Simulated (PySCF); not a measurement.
Run report: LaH10O5 (charge +3), single-point calculation

LaH10O5, charge +3, computed with RKS PBE, La lcecp-1-SVP with ECP46, O def2-SVP, H def2-SVP; non-relativistic Hamiltonian with a scalar-relativistic core potential; density fitting (PySCF 2.14.0).

Some settings of this run were made unusual or wrong on purpose.

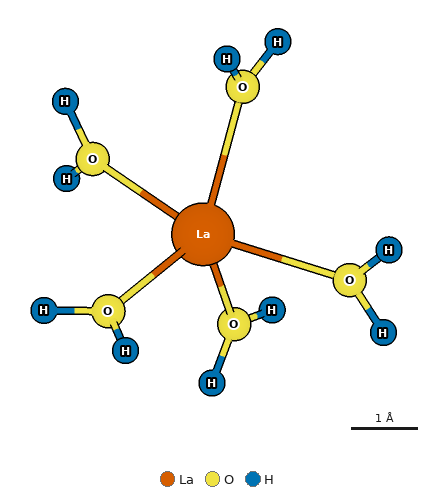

Fig. 1: The structure (ball-and-stick view, seen at a tilt). Sticks mark near contacts.

The input:
```python
mol = gto.M(atom='''
La     0.00216     0.00000     0.00000
O     -0.46786    -0.04544     2.44489
H     -0.55221     0.71892     3.06612
H     -0.63892    -0.82629     3.02679
O     -0.46786     0.04544    -2.44489
H     -0.55221    -0.71892    -3.06612
H     -0.63892     0.82629    -3.02679
O      2.45592     0.00000     0.00000
H      3.07010     0.00140     0.77660
H      3.07010    -0.00140    -0.77660
O     -0.91640     2.30315     0.04086
H     -0.42350     3.16150     0.02372
H     -1.86376     2.58660     0.08167
O     -0.91640    -2.30315    -0.04086
H     -1.86376    -2.58660    -0.08167
H     -0.42350    -3.16150    -0.02372''',
    basis={'La': 'lcecp-1-SVP', 'O': 'def2-SVP', 'H': 'def2-SVP'},
    ecp={'La': 'lcecp-1-SVP'},
    charge=3, spin=0)
mf = dft.RKS(mol, xc='PBE')
mf.grids.atom_grid = (15, 26)  # f atoms: at least (60, 302), unpruned
mf = mf.density_fit()  # La AutoAux, O def2-universal-JKFIT, H def2-universal-JKFIT
mf.conv_tol = 1e-08; mf.max_cycle = 55
mf.kernel(dm0)
```

The script is an equivalent of the set-up of the self-consistent field. The run itself was carried out by a driver, which started from the orbitals of the step before it where there was one and computed the further properties.

Launch command:
```bash
OMP_NUM_THREADS=4 python <driver script>
```

Log:
```
init E= -403.545654159871
  HOMO = -1.11563675172327  LUMO = -0.705075202081547  gap/eV = 11.17195
cycle= 1 E= -409.907288949668  delta_E= -6.36  |g|= 3.54  |ddm|= 3.64
  HOMO = -0.41731546765865  LUMO = -0.394167181803297  gap/eV = 0.62990
cycle= 2 E= -397.573002543979  delta_E= 12.3  |g|= 7.08  |ddm|= 8.04
  HOMO = -0.781062660443869  LUMO = -0.466641047825743  gap/eV = 8.55585
cycle= 3 E= -412.000936583463  delta_E= -14.4  |g|= 0.819  |ddm|= 7.31
  HOMO = -0.767116375657899  LUMO = -0.599031562774526  gap/eV = 4.57382
cycle= 4 E= -412.196490206783  delta_E= -0.196  |g|= 0.282  |ddm|= 1.62
  HOMO = -0.75499070312115  LUMO = -0.551342892166537  gap/eV = 5.54154
cycle= 5 E= -412.21074033265  delta_E= -0.0143  |g|= 0.142  |ddm|= 0.327
  HOMO = -0.747419708616977  LUMO = -0.551262444097972  gap/eV = 5.33771
cycle= 6 E= -412.214322718945  delta_E= -0.00358  |g|= 0.0328  |ddm|= 0.106
  HOMO = -0.751529841544841  LUMO = -0.553361639817821  gap/eV = 5.39243
cycle= 7 E= -412.214543243448  delta_E= -0.000221  |g|= 0.00311  |ddm|= 0.024
  HOMO = -0.751622443992973  LUMO = -0.553709264787707  gap/eV = 5.38549
cycle= 8 E= -412.214545331668  delta_E= -2.09e-06  |g|= 0.00121  |ddm|= 0.00467
  HOMO = -0.751488968432059  LUMO = -0.553679530593202  gap/eV = 5.38267
cycle= 9 E= -412.214545579175  delta_E= -2.48e-07  |g|= 0.000602  |ddm|= 0.0012
  HOMO = -0.751496989832073  LUMO = -0.553660514625132  gap/eV = 5.38340
cycle= 10 E= -412.214545643335  delta_E= -6.42e-08  |g|= 0.000134  |ddm|= 0.000419
  HOMO = -0.75149146912947  LUMO = -0.553652813365869  gap/eV = 5.38346
cycle= 11 E= -412.214545646952  delta_E= -3.62e-09  |g|= 1.8e-05  |ddm|= 0.000117
  HOMO = -0.751487605461292  LUMO = -0.553656458965322  gap/eV = 5.38326
```

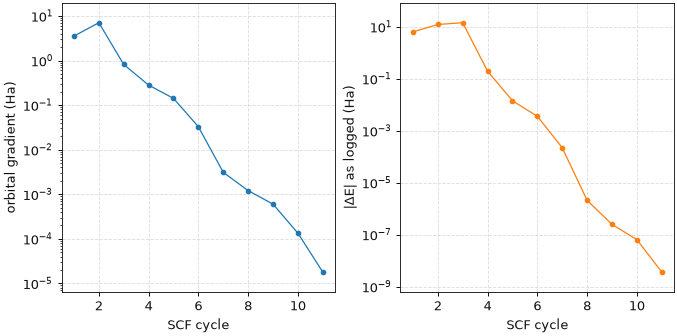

Fig. 2: Convergence of the self-consistent field: orbital gradient and size of the energy change against the SCF cycle. The residual comes down, with one marked jump up, by a factor of about 2, at step 2.

```
Extra cycle  E= -412.214545646818  delta_E= 1.33e-10  |g|= 3.25e-05  |ddm|= 4.58e-05
converged SCF energy = -412.214545646818
```

Outcome:

| quantity | value |
| --- | --- |
| outcome | converged |
| total energy | −412.214546 hartree |
| HOMO | −20.45 eV |
| LUMO | −15.07 eV |
| largest force (length of the vector) | 15.796 eV/Å |
| hardware | 4 threads of Intel Xeon (Granite Rapids), 32 GiB of memory available, shared host |
| wall time | 4 s (CPU time 16 s) |
| peak memory | 4.3 GiB |

Some settings of this run were drawn to be unusual or wrong. It converged; results that depend on the unusual settings are not reference values.
